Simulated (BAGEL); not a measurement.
# B3LYP/6-311+G(d,p) (density fitting with qzvpp-jkfit) run of C2H2F2 (SMILES F/C=C\F)

Aim: the energy change on altering one bond length of C2H2F2 at B3LYP/6-311+G** (density fitting with qzvpp-jkfit), from 2 runs. 

Program for the calculation: BAGEL 1.2.2.

2 further runs of the same task are left out: 2 set aside as unsound or not needed.

**1. The molecule**

C2H2F2: 6 atoms, total charge 0, spin state singlet. As SMILES, `F/C=C\F`. The shape is that of a GFN2-xTB optimisation.

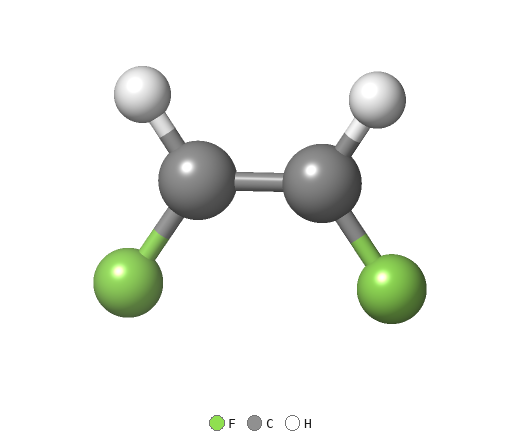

Viewed from a chosen angle; fluorine green, carbon grey, hydrogen white.

**2. A single-point energy at B3LYP/6-311+G(d,p) (density fitting with qzvpp-jkfit)**

Input file input.json:

```json
{ "bagel" : [

{
  "title" : "molecule",
  "basis" : "6-311+gss.json",
  "df_basis" : "qzvpp-jkfit",
  "angstrom" : true,
  "geometry" : [
    { "atom" : "F", "xyz" : [    0.192360,   -0.836360,   -1.520840 ] },
    { "atom" : "C", "xyz" : [    0.405210,    0.027280,   -0.525710 ] },
    { "atom" : "C", "xyz" : [   -0.327390,    0.076410,    0.572410 ] },
    { "atom" : "F", "xyz" : [   -1.362570,   -0.733090,    0.808990 ] },
    { "atom" : "H", "xyz" : [    1.239650,    0.687180,   -0.705780 ] },
    { "atom" : "H", "xyz" : [   -0.147270,    0.778580,    1.370930 ] }
  ]
},
{
  "title" : "ks",
  "xc_func" : "b3lyp",
  "charge" : 0
},
{
  "title" : "print",
  "file" : "orbitals.molden",
  "orbitals" : true
}

]}
```

The basis set 6-311+G** is read from a file made from the Basis Set Exchange's data (not shown).

On the command line:

```
BAGEL_NUM_THREADS=1 BAGEL input.json > input.out
```

The log of the run:

```text
* using 1 threads per process

  ===============================================================
  ===============================================================

  *** Geometry ***

  { "atom" : "F", "xyz" : [      0.363508,     -1.580491,     -2.873971 ] },
  { "atom" : "C", "xyz" : [      0.765736,      0.051552,     -0.993448 ] },
  { "atom" : "C", "xyz" : [     -0.618677,      0.144394,      1.081698 ] },
  { "atom" : "F", "xyz" : [     -2.574884,     -1.385339,      1.528770 ] },
  { "atom" : "H", "xyz" : [      2.342599,      1.298582,     -1.333731 ] },
  { "atom" : "H", "xyz" : [     -0.278300,      1.471303,      2.590682 ] },

  Number of auxiliary basis functions:      340

  Since a DF basis is specified, we compute 2- and 3-index integrals:
    o Being stored without compression. Storage requirement is 0.027 GB

  Number of basis functions:      100
  Number of electrons      :       32

    * METHOD: MOLECULE                             0.13

  *** Kohn-Sham DFT ***

    * Removing 9591 points whose weight is below 1.00e-10
    * Grid points: 79845

  === Nuclear Repulsion ===
   113.6076176876

       - DIIS with orbital gradients will be used.

  === KS iteration (b3lyp / 6-311+gss.json) ===
      0       -238.95260669          0.24630509           0.23
      1       -218.07856048          0.16972334           0.23
      2       -248.96399542          0.21309008           0.23
      3       -268.00193291          0.13131443           0.23
      4       -272.87770929          0.10858921           0.23
      5       -274.37501806          0.08822610           0.23
      6       -275.63182678          0.06837353           0.23
      7       -276.09200342          0.06201637           0.23
      8       -277.09482416          0.01239954           0.24
      9       -277.12864541          0.00707797           0.24
     10       -277.14188975          0.00157568           0.23
     11       -277.14252381          0.00013355           0.23
     12       -277.14252808          0.00005153           0.23
     13       -277.14252841          0.00003558           0.24
     14       -277.14252880          0.00000202           0.24
     15       -277.14252880          0.00000194           0.23
     16       -277.14252880          0.00000040           0.24
     17       -277.14252880          0.00000020           0.24
     18       -277.14252880          0.00000004           0.24
     19       -277.14252880          0.00000001           0.24
     20       -277.14252880          0.00000000           0.23
    * SCF iteration converged.

    * Permanent dipole moment:
           (   -0.553467,    -0.741717,    -0.335626) a.u.

    * METHOD: KS                                   5.30

    * METHOD: PRINT                                0.03

  ===============================================================
```

Wall time 5.7 s (1 thread of Arm Neoverse V1, shared host); peak memory 0.37 GiB.

**3. The distorted shape at the same level**

Input file input.json:

```json
{ "bagel" : [

{
  "title" : "molecule",
  "basis" : "6-311+gss.json",
  "df_basis" : "qzvpp-jkfit",
  "angstrom" : true,
  "geometry" : [
    { "atom" : "F", "xyz" : [    0.412156,   -0.851100,   -1.850299 ] },
    { "atom" : "C", "xyz" : [    0.625006,    0.012540,   -0.855169 ] },
    { "atom" : "C", "xyz" : [   -0.327390,    0.076410,    0.572410 ] },
    { "atom" : "F", "xyz" : [   -1.362570,   -0.733090,    0.808990 ] },
    { "atom" : "H", "xyz" : [    1.459446,    0.672440,   -1.035239 ] },
    { "atom" : "H", "xyz" : [   -0.147270,    0.778580,    1.370930 ] }
  ]
},
{
  "title" : "ks",
  "xc_func" : "b3lyp"
},
{
  "title" : "print",
  "file" : "orbitals.molden",
  "orbitals" : true
}

]}
```

The basis set 6-311+G** is read from a file made from the Basis Set Exchange's data (not shown).

On the command line:

```
BAGEL_NUM_THREADS=1 BAGEL input.json > input.out
```

The log of the run:

```text
* using 1 threads per process

  ===============================================================
  ===============================================================

  *** Geometry ***

  { "atom" : "F", "xyz" : [      0.778862,     -1.608346,     -3.496558 ] },
  { "atom" : "C", "xyz" : [      1.181090,      0.023697,     -1.616035 ] },
  { "atom" : "C", "xyz" : [     -0.618677,      0.144394,      1.081698 ] },
  { "atom" : "F", "xyz" : [     -2.574884,     -1.385339,      1.528770 ] },
  { "atom" : "H", "xyz" : [      2.757953,      1.270727,     -1.956318 ] },
  { "atom" : "H", "xyz" : [     -0.278300,      1.471303,      2.590682 ] },

  Number of auxiliary basis functions:      340

  Since a DF basis is specified, we compute 2- and 3-index integrals:
    o Being stored without compression. Storage requirement is 0.027 GB

  Number of basis functions:      100
  Number of electrons      :       32

    * METHOD: MOLECULE                             0.13

  *** Kohn-Sham DFT ***

    * Removing 8865 points whose weight is below 1.00e-10
    * Grid points: 80571

  === Nuclear Repulsion ===
   104.4450164183

       - DIIS with orbital gradients will be used.

  === KS iteration (b3lyp / 6-311+gss.json) ===
      0       -238.15260700          0.24246562           0.23
      1       -220.45716740          0.15377113           0.24
      2       -245.71266146          0.22020329           0.24
      3       -266.07392885          0.14028562           0.24
      4       -270.79305467          0.12426872           0.24
      5       -271.56577082          0.11807554           0.24
      6       -270.98071915          0.12630342           0.24
      7       -251.82797879          0.18279538           0.24
      8       -276.62863515          0.03452478           0.24
      9       -276.96466399          0.01578477           0.24
     10       -277.02629837          0.00963660           0.24
     11       -277.04813192          0.00373023           0.24
     12       -277.04948516          0.00305546           0.24
     13       -277.05153926          0.00138190           0.24
     14       -277.05210099          0.00059457           0.24
     15       -277.05221969          0.00003087           0.24
     16       -277.05221995          0.00000994           0.24
     17       -277.05221993          0.00001303           0.24
     18       -277.05221997          0.00000352           0.24
     19       -277.05221997          0.00000418           0.24
     20       -277.05221998          0.00000023           0.24
     21       -277.05221998          0.00000012           0.24
     22       -277.05221998          0.00000004           0.24
     23       -277.05221998          0.00000001           0.24
     24       -277.05221998          0.00000000           0.24
    * SCF iteration converged.

    * Permanent dipole moment:
           (   -0.495994,    -0.664437,    -0.300303) a.u.

    * METHOD: KS                                   6.30

    * METHOD: PRINT                                0.03

  ===============================================================
```

Wall time 6.6 s (1 thread of Arm Neoverse V1, shared host); peak memory 0.37 GiB.

**4. Outcome**

Level: B3LYP/6-311+G** (density fitting with qzvpp-jkfit).

| quantity | value |
| --- | --- |
| first shape: total energy | -277.14253 Eh |
| first shape: dipole moment | 2.50 D |
| first shape: HOMO energy | -7.56 eV |
| first shape: LUMO energy | -0.15 eV |
| first shape: HOMO–LUMO gap | 7.41 eV |
| distorted shape: total energy | -277.05222 Eh |
| distorted shape: dipole moment | 2.24 D |
| distorted shape: HOMO energy | -6.39 eV |
| distorted shape: LUMO energy | -1.92 eV |
| distorted shape: HOMO–LUMO gap | 4.48 eV |
| energy change with the C2–C3 bond stretched from 1.321 to 1.717 Å | 2.457 eV |

With the C2–C3 bond stretched from 1.321 to 1.717 Å the energy rises by 2.46 eV (57 kcal/mol). The first shape isn't relaxed at this level, so the change isn't measured from a minimum.
